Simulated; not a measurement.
# Molecular dynamics, with input and output: SiH6Cl2O2 (part 1 of 3)

The run: molecular dynamics of SiH6Cl2O2. Method and program: RKS PBE/def2-SVP.

It belongs to a series of runs on one base structure; here: dynamics from the highest image of the converged band.

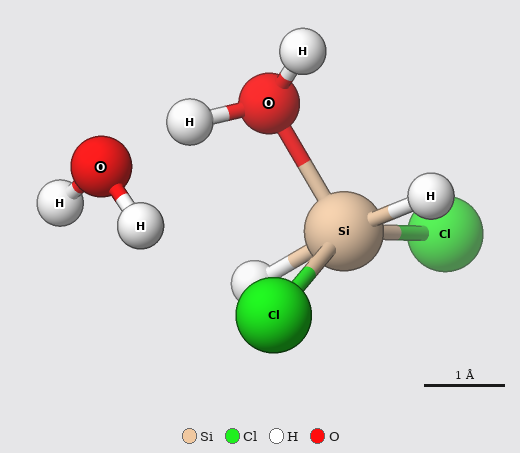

**Figure 1.** The structure as given in the input (ball-and-stick view, seen at a tilt). Bond lengths as drawn: Cl–Si 2.14 to 2.33 Å, H–O 0.98 to 1.10 Å, H–Si 1.50 Å and O–Si 1.87 Å.

**Key numbers**

- outcome: finished
- mean temperature over the second half: 160 K
- trajectory: 200 steps, 100 fs
- ensemble: nve
- temperature in the input: 300.0 K
- time step: 0.5 fs
- potential energy (last step): −37084.3825 eV
- mean-field energy (last step): −37084.3825 eV
- largest force (length of the vector) (last step): 0.443 eV/Å
- hardware: 2 threads of AMD EPYC (Zen 5), 16 GiB of memory available, shared host
- wall time: 2.5 min (CPU time 4.9 min)
- peak memory: 0.17 GiB

**Notes**

So short a trajectory is not equilibrated.

**Input**
```yaml
crystal:
  periodic: [false, false, false]
  atoms:
    - { symbol: Si, position_ang: [-0.246552, 1.202528, -0.358639] }
    - { symbol: Cl, position_ang: [-0.191389, -0.349763, -2.097951] }
    - { symbol: H, position_ang: [0.972217, 1.792557, -1.006896] }
    - { symbol: H, position_ang: [-1.525724, 0.515711, 0.026339] }
    - { symbol: Cl, position_ang: [-0.894525, 3.086838, 0.423301] }
    - { symbol: H, position_ang: [0.447771, -0.814573, 0.809561] }
    - { symbol: O, position_ang: [0.702518, 0.246861, 0.94287] }
    - { symbol: H, position_ang: [-0.089149, -1.770481, -0.613037] }
    - { symbol: O, position_ang: [0.033028, -2.052792, 0.351454] }
    - { symbol: H, position_ang: [1.671624, 0.357611, 0.859225] }
    - { symbol: H, position_ang: [-0.879719, -2.214498, 0.66367] }
basis:
  gaussian: { orbitals: def2-SVP }
hamiltonian:
  xc: pbe
md:
  timestep: 0.5
  n_steps: 200
  ensemble: nve
  temperature: 300.0
  initial_velocities: maxwell_boltzmann
  seed: 4252
```

Launch command:
```bash
dft run input.yaml --threads 2 --pin off --max-ram 3072MiB --backend cpu --events-out ev --progress --plain --runs-dir out
```

**What the program printed**
```
Engine: dft, x86_64-unknown-linux-gnu
Functional definition: PBE
  parameter kappa = 0.804
  parameter beta = 0.06672455060314922
  exchange = pbe_x(kappa = kappa, mu = beta*pi^2/3)
  correlation = pbe_c(beta = beta)
1220 factors; their error is unknown
mean field evaluation 1: about -37078.0826 eV, gradient 6.1e1 eV
mean field evaluation 2: about -37063.8221 eV, gradient 1.1e2 eV
mean field evaluation 4: about -37084.5660 eV, gradient 3.7e0 eV
mean field evaluation 8: about -37084.5963 eV, gradient 1.3e-1 eV
mean field evaluation 16: about -37084.5291 eV, gradient 1.2e-4 eV
mean field -37084.52909237 eV, -1362.8313073479 hartree, gradient 6.4e-5 eV, S^2 0.000000; 0 other end points of the search recorded, 0 dependent functions left out
the calculation of the forces begins
reference -37084.52912427 eV, -1362.8313085204 hartree; 35, 35 occupied and 77, 77 virtual orbitals, 1220 factors
md step     0: t =     0.00 fs  T =   300.0 K  F+E_penalty+E_count = -37084.52909237 eV  E_kin = 0.349002 eV  conserved = -37084.18009037 eV  (28 SCF iters)
these checks for a lower state are left out or cut short: starts, cluster_reference, orbital_swaps, neighbouring_geometries, increment
1220 factors; their error is unknown
mean field -37084.52597851 eV, -1362.8311929158 hartree, gradient 1.1e-5 eV, S^2 0.000000; 0 other end points of the search recorded, 0 dependent functions left out
the calculation of the forces begins
reference -37084.52601042 eV, -1362.8311940885 hartree; 35, 35 occupied and 77, 77 virtual orbitals, 1220 factors
md step     1: t =     0.50 fs  T =   297.3 K  F+E_penalty+E_count = -37084.52597851 eV  E_kin = 0.345919 eV  conserved = -37084.18005957 eV  (29 SCF iters)
[... from here on the SCF iterations and repeated set-up lines of each step are left out, up to the last step ...]
md step     2: t =     1.00 fs  T =   289.8 K  F+E_penalty+E_count = -37084.51712180 eV  E_kin = 0.337163 eV  conserved = -37084.17995926 eV  (28 SCF iters)
md step     3: t =     1.50 fs  T =   278.8 K  F+E_penalty+E_count = -37084.50411441 eV  E_kin = 0.324290 eV  conserved = -37084.17982416 eV  (29 SCF iters)
md step     4: t =     2.00 fs  T =   265.9 K  F+E_penalty+E_count = -37084.48907403 eV  E_kin = 0.309368 eV  conserved = -37084.17970604 eV  (28 SCF iters)
md step     5: t =     2.50 fs  T =   252.9 K  F+E_penalty+E_count = -37084.47384765 eV  E_kin = 0.294202 eV  conserved = -37084.17964543 eV  (29 SCF iters)
md step     6: t =     3.00 fs  T =   240.5 K  F+E_penalty+E_count = -37084.45938928 eV  E_kin = 0.279740 eV  conserved = -37084.17964966 eV  (28 SCF iters)
md step     7: t =     3.50 fs  T =   228.6 K  F+E_penalty+E_count = -37084.44564729 eV  E_kin = 0.265956 eV  conserved = -37084.17969157 eV  (29 SCF iters)
md step     8: t =     4.00 fs  T =   216.8 K  F+E_penalty+E_count = -37084.43197137 eV  E_kin = 0.252240 eV  conserved = -37084.17973103 eV  (29 SCF iters)
md step     9: t =     4.50 fs  T =   204.6 K  F+E_penalty+E_count = -37084.41772919 eV  E_kin = 0.237991 eV  conserved = -37084.17973815 eV  (29 SCF iters)
md step    10: t =     5.00 fs  T =   191.7 K  F+E_penalty+E_count = -37084.40277249 eV  E_kin = 0.223066 eV  conserved = -37084.17970637 eV  (29 SCF iters)
md step    11: t =     5.50 fs  T =   178.7 K  F+E_penalty+E_count = -37084.38755893 eV  E_kin = 0.207910 eV  conserved = -37084.17964856 eV  (29 SCF iters)
md step    12: t =     6.00 fs  T =   166.2 K  F+E_penalty+E_count = -37084.37296167 eV  E_kin = 0.193374 eV  conserved = -37084.17958783 eV  (28 SCF iters)
md step    13: t =     6.50 fs  T =   155.0 K  F+E_penalty+E_count = -37084.35990962 eV  E_kin = 0.180362 eV  conserved = -37084.17954716 eV  (28 SCF iters)
md step    14: t =     7.00 fs  T =   145.7 K  F+E_penalty+E_count = -37084.34902238 eV  E_kin = 0.169480 eV  conserved = -37084.17954280 eV  (29 SCF iters)
md step    15: t =     7.50 fs  T =   138.2 K  F+E_penalty+E_count = -37084.34036437 eV  E_kin = 0.160789 eV  conserved = -37084.17957552 eV  (29 SCF iters)
md step    16: t =     8.00 fs  T =   132.2 K  F+E_penalty+E_count = -37084.33342023 eV  E_kin = 0.153788 eV  conserved = -37084.17963253 eV  (29 SCF iters)
md step    17: t =     8.50 fs  T =   126.9 K  F+E_penalty+E_count = -37084.32731144 eV  E_kin = 0.147624 eV  conserved = -37084.17968722 eV  (29 SCF iters)
md step    18: t =     9.00 fs  T =   121.6 K  F+E_penalty+E_count = -37084.32121677 eV  E_kin = 0.141508 eV  conserved = -37084.17970917 eV  (29 SCF iters)
md step    19: t =     9.50 fs  T =   116.2 K  F+E_penalty+E_count = -37084.31483945 eV  E_kin = 0.135160 eV  conserved = -37084.17967958 eV  (29 SCF iters)
md step    20: t =    10.00 fs  T =   111.0 K  F+E_penalty+E_count = -37084.30868742 eV  E_kin = 0.129083 eV  conserved = -37084.17960448 eV  (29 SCF iters)
md step    21: t =    10.50 fs  T =   107.0 K  F+E_penalty+E_count = -37084.30396039 eV  E_kin = 0.124442 eV  conserved = -37084.17951812 eV  (29 SCF iters)
md step    22: t =    11.00 fs  T =   105.3 K  F+E_penalty+E_count = -37084.30201129 eV  E_kin = 0.122544 eV  conserved = -37084.17946771 eV  (29 SCF iters)
md step    23: t =    11.50 fs  T =   106.7 K  F+E_penalty+E_count = -37084.30362524 eV  E_kin = 0.124140 eV  conserved = -37084.17948504 eV  (30 SCF iters)
md step    24: t =    12.00 fs  T =   110.9 K  F+E_penalty+E_count = -37084.30853394 eV  E_kin = 0.128967 eV  conserved = -37084.17956672 eV  (30 SCF iters)
md step    25: t =    12.50 fs  T =   116.7 K  F+E_penalty+E_count = -37084.31546565 eV  E_kin = 0.135789 eV  conserved = -37084.17967688 eV  (30 SCF iters)
md step    26: t =    13.00 fs  T =   122.9 K  F+E_penalty+E_count = -37084.32268947 eV  E_kin = 0.142919 eV  conserved = -37084.17977023 eV  (30 SCF iters)
md step    27: t =    13.50 fs  T =   128.0 K  F+E_penalty+E_count = -37084.32871473 eV  E_kin = 0.148899 eV  conserved = -37084.17981595 eV  (30 SCF iters)
md step    28: t =    14.00 fs  T =   131.5 K  F+E_penalty+E_count = -37084.33277928 eV  E_kin = 0.152971 eV  conserved = -37084.17980836 eV  (30 SCF iters)
md step    29: t =    14.50 fs  T =   133.4 K  F+E_penalty+E_count = -37084.33495475 eV  E_kin = 0.155193 eV  conserved = -37084.17976209 eV  (31 SCF iters)
md step    30: t =    15.00 fs  T =   134.3 K  F+E_penalty+E_count = -37084.33592250 eV  E_kin = 0.156218 eV  conserved = -37084.17970411 eV  (30 SCF iters)
md step    31: t =    15.50 fs  T =   134.9 K  F+E_penalty+E_count = -37084.33657083 eV  E_kin = 0.156912 eV  conserved = -37084.17965906 eV  (30 SCF iters)
md step    32: t =    16.00 fs  T =   135.8 K  F+E_penalty+E_count = -37084.33759611 eV  E_kin = 0.157952 eV  conserved = -37084.17964378 eV  (31 SCF iters)
md step    33: t =    16.50 fs  T =   137.2 K  F+E_penalty+E_count = -37084.33923110 eV  E_kin = 0.159569 eV  conserved = -37084.17966257 eV  (30 SCF iters)
md step    34: t =    17.00 fs  T =   138.8 K  F+E_penalty+E_count = -37084.34118613 eV  E_kin = 0.161482 eV  conserved = -37084.17970367 eV  (31 SCF iters)
md step    35: t =    17.50 fs  T =   140.2 K  F+E_penalty+E_count = -37084.34283489 eV  E_kin = 0.163092 eV  conserved = -37084.17974335 eV  (31 SCF iters)
md step    36: t =    18.00 fs  T =   140.8 K  F+E_penalty+E_count = -37084.34358621 eV  E_kin = 0.163831 eV  conserved = -37084.17975512 eV  (31 SCF iters)
md step    37: t =    18.50 fs  T =   140.6 K  F+E_penalty+E_count = -37084.34329157 eV  E_kin = 0.163568 eV  conserved = -37084.17972363 eV  (30 SCF iters)
md step    38: t =    19.00 fs  T =   140.0 K  F+E_penalty+E_count = -37084.34247010 eV  E_kin = 0.162813 eV  conserved = -37084.17965725 eV  (30 SCF iters)
md step    39: t =    19.50 fs  T =   139.8 K  F+E_penalty+E_count = -37084.34216617 eV  E_kin = 0.162577 eV  conserved = -37084.17958911 eV  (28 SCF iters)
md step    40: t =    20.00 fs  T =   140.9 K  F+E_penalty+E_count = -37084.34343455 eV  E_kin = 0.163873 eV  conserved = -37084.17956113 eV  (30 SCF iters)
md step    41: t =    20.50 fs  T =   143.6 K  F+E_penalty+E_count = -37084.34670415 eV  E_kin = 0.167107 eV  conserved = -37084.17959730 eV  (30 SCF iters)
md step    42: t =    21.00 fs  T =   147.6 K  F+E_penalty+E_count = -37084.35141582 eV  E_kin = 0.171729 eV  conserved = -37084.17968660 eV  (30 SCF iters)
md step    43: t =    21.50 fs  T =   151.6 K  F+E_penalty+E_count = -37084.35619053 eV  E_kin = 0.176402 eV  conserved = -37084.17978901 eV  (30 SCF iters)
md step    44: t =    22.00 fs  T =   154.4 K  F+E_penalty+E_count = -37084.35943915 eV  E_kin = 0.179580 eV  conserved = -37084.17985929 eV  (30 SCF iters)
md step    45: t =    22.50 fs  T =   154.9 K  F+E_penalty+E_count = -37084.36005466 eV  E_kin = 0.180182 eV  conserved = -37084.17987267 eV  (29 SCF iters)
md step    46: t =    23.00 fs  T =   153.0 K  F+E_penalty+E_count = -37084.35781668 eV  E_kin = 0.177987 eV  conserved = -37084.17982979 eV  (30 SCF iters)
md step    47: t =    23.50 fs  T =   149.2 K  F+E_penalty+E_count = -37084.35337801 eV  E_kin = 0.173623 eV  conserved = -37084.17975494 eV  (29 SCF iters)
md step    48: t =    24.00 fs  T =   144.6 K  F+E_penalty+E_count = -37084.34790344 eV  E_kin = 0.168223 eV  conserved = -37084.17967998 eV  (30 SCF iters)
md step    49: t =    24.50 fs  T =   140.1 K  F+E_penalty+E_count = -37084.34257228 eV  E_kin = 0.162940 eV  conserved = -37084.17963235 eV  (30 SCF iters)
md step    50: t =    25.00 fs  T =   136.3 K  F+E_penalty+E_count = -37084.33813916 eV  E_kin = 0.158512 eV  conserved = -37084.17962751 eV  (30 SCF iters)
md step    51: t =    25.50 fs  T =   133.3 K  F+E_penalty+E_count = -37084.33469156 eV  E_kin = 0.155028 eV  conserved = -37084.17966372 eV  (30 SCF iters)
md step    52: t =    26.00 fs  T =   130.6 K  F+E_penalty+E_count = -37084.33167689 eV  E_kin = 0.151955 eV  conserved = -37084.17972235 eV  (30 SCF iters)
md step    53: t =    26.50 fs  T =   127.6 K  F+E_penalty+E_count = -37084.32819297 eV  E_kin = 0.148419 eV  conserved = -37084.17977427 eV  (30 SCF iters)
md step    54: t =    27.00 fs  T =   123.5 K  F+E_penalty+E_count = -37084.32345113 eV  E_kin = 0.143662 eV  conserved = -37084.17978913 eV  (30 SCF iters)
md step    55: t =    27.50 fs  T =   118.2 K  F+E_penalty+E_count = -37084.31724684 eV  E_kin = 0.137497 eV  conserved = -37084.17974937 eV  (30 SCF iters)
md step    56: t =    28.00 fs  T =   112.2 K  F+E_penalty+E_count = -37084.31021999 eV  E_kin = 0.130557 eV  conserved = -37084.17966251 eV  (30 SCF iters)
md step    57: t =    28.50 fs  T =   106.7 K  F+E_penalty+E_count = -37084.30372463 eV  E_kin = 0.124161 eV  conserved = -37084.17956361 eV  (30 SCF iters)
md step    58: t =    29.00 fs  T =   103.0 K  F+E_penalty+E_count = -37084.29928770 eV  E_kin = 0.119789 eV  conserved = -37084.17949901 eV  (28 SCF iters)
md step    59: t =    29.50 fs  T =   101.8 K  F+E_penalty+E_count = -37084.29789253 eV  E_kin = 0.118389 eV  conserved = -37084.17950313 eV  (30 SCF iters)
md step    60: t =    30.00 fs  T =   103.1 K  F+E_penalty+E_count = -37084.29947122 eV  E_kin = 0.119897 eV  conserved = -37084.17957423 eV  (29 SCF iters)
md step    61: t =    30.50 fs  T =   105.9 K  F+E_penalty+E_count = -37084.30292802 eV  E_kin = 0.123251 eV  conserved = -37084.17967705 eV  (30 SCF iters)
md step    62: t =    31.00 fs  T =   109.1 K  F+E_penalty+E_count = -37084.30667714 eV  E_kin = 0.126914 eV  conserved = -37084.17976345 eV  (30 SCF iters)
md step    63: t =    31.50 fs  T =   111.4 K  F+E_penalty+E_count = -37084.30938209 eV  E_kin = 0.129584 eV  conserved = -37084.17979781 eV  (30 SCF iters)
md step    64: t =    32.00 fs  T =   112.4 K  F+E_penalty+E_count = -37084.31051104 eV  E_kin = 0.130740 eV  conserved = -37084.17977115 eV  (29 SCF iters)
md step    65: t =    32.50 fs  T =   112.4 K  F+E_penalty+E_count = -37084.31048911 eV  E_kin = 0.130790 eV  conserved = -37084.17969895 eV  (30 SCF iters)
md step    66: t =    33.00 fs  T =   112.5 K  F+E_penalty+E_count = -37084.31046086 eV  E_kin = 0.130850 eV  conserved = -37084.17961097 eV  (30 SCF iters)
md step    67: t =    33.50 fs  T =   113.7 K  F+E_penalty+E_count = -37084.31181680 eV  E_kin = 0.132276 eV  conserved = -37084.17954068 eV  (30 SCF iters)
md step    68: t =    34.00 fs  T =   117.0 K  F+E_penalty+E_count = -37084.31566759 eV  E_kin = 0.136154 eV  conserved = -37084.17951405 eV  (29 SCF iters)
md step    69: t =    34.50 fs  T =   122.8 K  F+E_penalty+E_count = -37084.32243208 eV  E_kin = 0.142890 eV  conserved = -37084.17954229 eV  (30 SCF iters)
md step    70: t =    35.00 fs  T =   130.7 K  F+E_penalty+E_count = -37084.33165681 eV  E_kin = 0.152037 eV  conserved = -37084.17961963 eV  (30 SCF iters)
md step    71: t =    35.50 fs  T =   139.6 K  F+E_penalty+E_count = -37084.34212278 eV  E_kin = 0.162401 eV  conserved = -37084.17972139 eV  (28 SCF iters)
md step    72: t =    36.00 fs  T =   148.2 K  F+E_penalty+E_count = -37084.35223303 eV  E_kin = 0.172420 eV  conserved = -37084.17981289 eV  (28 SCF iters)
md step    73: t =    36.50 fs  T =   155.3 K  F+E_penalty+E_count = -37084.36055860 eV  E_kin = 0.180697 eV  conserved = -37084.17986180 eV  (29 SCF iters)
md step    74: t =    37.00 fs  T =   160.3 K  F+E_penalty+E_count = -37084.36633488 eV  E_kin = 0.186481 eV  conserved = -37084.17985436 eV  (29 SCF iters)
md step    75: t =    37.50 fs  T =   163.2 K  F+E_penalty+E_count = -37084.36966270 eV  E_kin = 0.189857 eV  conserved = -37084.17980543 eV  (28 SCF iters)
md step    76: t =    38.00 fs  T =   164.6 K  F+E_penalty+E_count = -37084.37127436 eV  E_kin = 0.191522 eV  conserved = -37084.17975200 eV  (29 SCF iters)
md step    77: t =    38.50 fs  T =   165.2 K  F+E_penalty+E_count = -37084.37197036 eV  E_kin = 0.192238 eV  conserved = -37084.17973207 eV  (29 SCF iters)
md step    78: t =    39.00 fs  T =   165.3 K  F+E_penalty+E_count = -37084.37206102 eV  E_kin = 0.192306 eV  conserved = -37084.17975551 eV  (29 SCF iters)
md step    79: t =    39.50 fs  T =   164.5 K  F+E_penalty+E_count = -37084.37119435 eV  E_kin = 0.191392 eV  conserved = -37084.17980285 eV  (30 SCF iters)
md step    80: t =    40.00 fs  T =   162.3 K  F+E_penalty+E_count = -37084.36865840 eV  E_kin = 0.188822 eV  conserved = -37084.17983672 eV  (30 SCF iters)
md step    81: t =    40.50 fs  T =   158.3 K  F+E_penalty+E_count = -37084.36394681 eV  E_kin = 0.184119 eV  conserved = -37084.17982769 eV  (30 SCF iters)
md step    82: t =    41.00 fs  T =   152.5 K  F+E_penalty+E_count = -37084.35721171 eV  E_kin = 0.177442 eV  conserved = -37084.17976979 eV  (30 SCF iters)
md step    83: t =    41.50 fs  T =   145.9 K  F+E_penalty+E_count = -37084.34936094 eV  E_kin = 0.169680 eV  conserved = -37084.17968074 eV  (30 SCF iters)
md step    84: t =    42.00 fs  T =   139.4 K  F+E_penalty+E_count = -37084.34179063 eV  E_kin = 0.162200 eV  conserved = -37084.17959069 eV  (30 SCF iters)
md step    85: t =    42.50 fs  T =   134.4 K  F+E_penalty+E_count = -37084.33591681 eV  E_kin = 0.156388 eV  conserved = -37084.17952881 eV  (30 SCF iters)
md step    86: t =    43.00 fs  T =   131.7 K  F+E_penalty+E_count = -37084.33271359 eV  E_kin = 0.153200 eV  conserved = -37084.17951404 eV  (31 SCF iters)
md step    87: t =    43.50 fs  T =   131.4 K  F+E_penalty+E_count = -37084.33241706 eV  E_kin = 0.152869 eV  conserved = -37084.17954849 eV  (31 SCF iters)
md step    88: t =    44.00 fs  T =   133.1 K  F+E_penalty+E_count = -37084.33448650 eV  E_kin = 0.154868 eV  conserved = -37084.17961803 eV  (31 SCF iters)
md step    89: t =    44.50 fs  T =   135.9 K  F+E_penalty+E_count = -37084.33782841 eV  E_kin = 0.158133 eV  conserved = -37084.17969571 eV  (30 SCF iters)
md step    90: t =    45.00 fs  T =   138.8 K  F+E_penalty+E_count = -37084.34122412 eV  E_kin = 0.161474 eV  conserved = -37084.17975004 eV  (30 SCF iters)
md step    91: t =    45.50 fs  T =   141.0 K  F+E_penalty+E_count = -37084.34382722 eV  E_kin = 0.164072 eV  conserved = -37084.17975532 eV  (30 SCF iters)
md step    92: t =    46.00 fs  T =   142.6 K  F+E_penalty+E_count = -37084.34554704 eV  E_kin = 0.165839 eV  conserved = -37084.17970846 eV  (30 SCF iters)
md step    93: t =    46.50 fs  T =   144.0 K  F+E_penalty+E_count = -37084.34710173 eV  E_kin = 0.167470 eV  conserved = -37084.17963189 eV  (30 SCF iters)
md step    94: t =    47.00 fs  T =   146.2 K  F+E_penalty+E_count = -37084.34965340 eV  E_kin = 0.170084 eV  conserved = -37084.17956958 eV  (30 SCF iters)
md step    95: t =    47.50 fs  T =   150.1 K  F+E_penalty+E_count = -37084.35413651 eV  E_kin = 0.174574 eV  conserved = -37084.17956236 eV  (30 SCF iters)
md step    96: t =    48.00 fs  T =   155.6 K  F+E_penalty+E_count = -37084.36064554 eV  E_kin = 0.181024 eV  conserved = -37084.17962152 eV  (30 SCF iters)
md step    97: t =    48.50 fs  T =   162.1 K  F+E_penalty+E_count = -37084.36827178 eV  E_kin = 0.188552 eV  conserved = -37084.17972011 eV  (28 SCF iters)
md step    98: t =    49.00 fs  T =   168.2 K  F+E_penalty+E_count = -37084.37551312 eV  E_kin = 0.195703 eV  conserved = -37084.17981001 eV  (28 SCF iters)
md step    99: t =    49.50 fs  T =   172.9 K  F+E_penalty+E_count = -37084.38100439 eV  E_kin = 0.201154 eV  conserved = -37084.17985067 eV  (29 SCF iters)
md step   100: t =    50.00 fs  T =   175.6 K  F+E_penalty+E_count = -37084.38413920 eV  E_kin = 0.204310 eV  conserved = -37084.17982900 eV  (29 SCF iters)
md step   101: t =    50.50 fs  T =   176.7 K  F+E_penalty+E_count = -37084.38528002 eV  E_kin = 0.205520 eV  conserved = -37084.17976022 eV  (28 SCF iters)
md step   102: t =    51.00 fs  T =   176.9 K  F+E_penalty+E_count = -37084.38552604 eV  E_kin = 0.205849 eV  conserved = -37084.17967659 eV  (28 SCF iters)
md step   103: t =    51.50 fs  T =   177.6 K  F+E_penalty+E_count = -37084.38620942 eV  E_kin = 0.206597 eV  conserved = -37084.17961236 eV  (29 SCF iters)
```
